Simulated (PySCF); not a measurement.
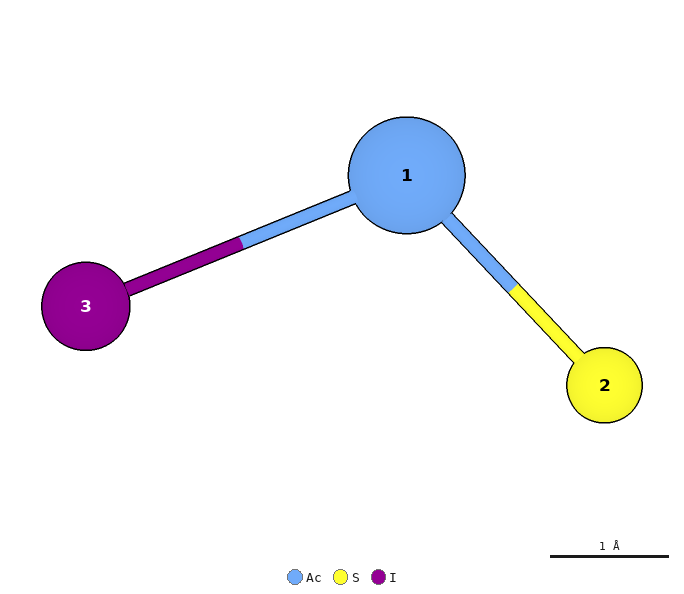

Numbered structure. Charge 0, singlet. The computed structure is the end point of a PBE0/RSC97/def2-SVP with core potentials optimisation.

Estimate the angles S2–Ac1–I3.

| angle | degrees |
| --- | --- |
| S2–Ac1–I3 | 112.2 |

The search tried a few shapes and spins; others may lie lower.

Run time: the run behind this (3 atoms in its input) took 96 s of wall time on 4 threads (processor not recorded).
